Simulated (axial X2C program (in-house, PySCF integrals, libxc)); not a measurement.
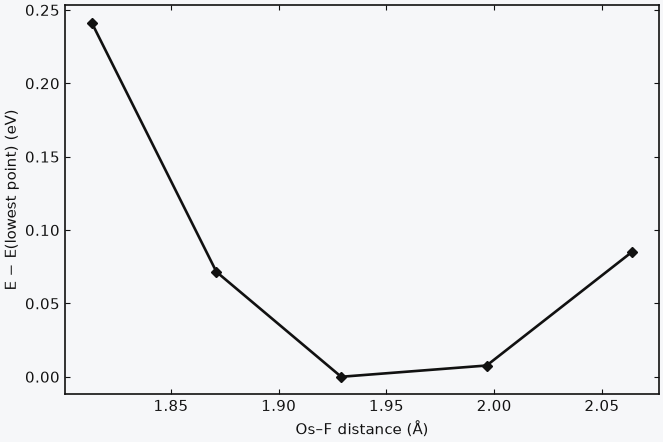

Energy at 5 bond lengths, for one set of occupations held fixed; the line joins the points. A polynomial of degree 3 through 5 points gives rₑ = 1.956 Å, ωₑ = 545.5 cm⁻¹ and Bₑ = 0.2550 cm⁻¹. The minimum lies 4.19 eV below Os + F, each computed as one determinant at the same level.

# OsF: relativistic diatomic calculation

OsF, single determinant with M_S = 5/2 and |Λ| = 2. Computed at this level: PW91, spin-free X2C-1e, Os dyall-cv3z, F dyall-av3z (cores contracted) (axial X2C program (in-house, PySCF integrals, libxc)).

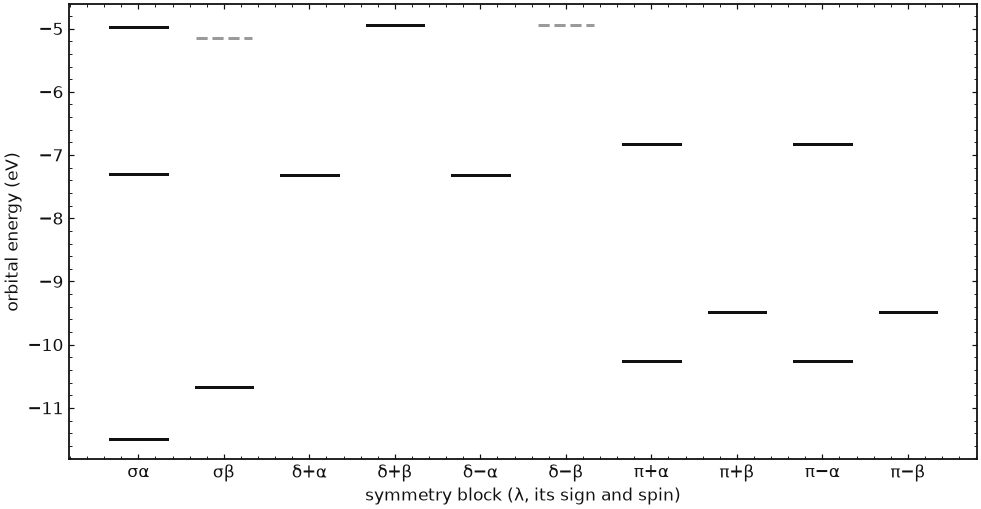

Orbital energies near the frontier at 1.93 Å, filled (solid) and empty (dashed); a label such as π−α means λ = −1 and α spin. The highest filled orbital (δ+β; 100 % Os d) lies at −4.94 eV, the lowest empty one (σβ; 50 % Os s, 37 % Os d) at −5.15 eV.

Input and output of the run follow.

### Input file
```
{"zs": [76, 9], "q": 0, "bas": ["dyall-cv3z", "dyall-av3z"], "levels": ["PBE0", "HF", "PW91"], "cc": true, "r0": 1.93, "thr": -2.0, "nmax": 90, "npts": 10, "nst": 2, "ntry": 6}
```

The line is the task of a batch: nuclear charges, charge, bases, the levels to run, a first guess of the distance and further settings. This report covers PW91 without spin-orbit coupling. The log is that of the reference distance 1.929 Å.

The run was one of a batch that the task file lists, launched with:
```bash
python <driver script> task.json out
```

### Output
```
spin-free X2C-1e  PW91
basis functions 232  fitting functions 1155  grid points 5076
iter        total energy     max residual
   1     -17357.360044006     3.37e-01
   2     -17357.364368076     2.26e-02
   3     -17357.367331905     4.91e-02
   4     -17357.367710162     1.08e-02
   5     -17357.368122642     1.98e-02
   6     -17357.368234866     7.64e-03
   7     -17357.368253969     8.28e-04
   8     -17357.368255258     1.24e-03
   9     -17357.368255927     3.72e-05
  10     -17357.368255935     5.13e-05
  11     -17357.368255941     9.01e-06
converged
one-electron -24177.95633777  Coulomb 6989.96863788  exact exchange 0.00000000  xc functional -357.02037578  nuclear repulsion 187.63981974
```

### The points of the curve

```tsv
R (Å)	E (hartree)	dipole (D; origin at the first atom, positive when the second is positive)	highest filled (eV)	lowest empty (eV)
1.813	−17357.359395	−0.29	−4.46	−5.08
1.871	−17357.365628	−0.78	−4.73	−5.11
1.929	−17357.368256	−1.24	−4.94	−5.15
1.996	−17357.367974	−1.75	−5.01	−5.20
2.064	−17357.365126	−2.24	−5.07	−5.26
```

### Summary

- outcome: converged
- bond length rₑ: 1.956 Å
- ωₑ: 545.5 cm⁻¹
- energy at the minimum: −17357.36851 hartree
- depth below the fragments: 4.19 eV
- largest ⟨S²⟩ along the curve: 8.75
- hardware: 1 thread of AMD EPYC (Zen 3), 24 GiB of memory available, shared host
- wall time: 4 s
- peak memory: 1 GiB

### Notes

Caveats: 5 of the 10 points asked for were kept; at every distance an empty level lies below a filled one, since the occupations are held fixed.
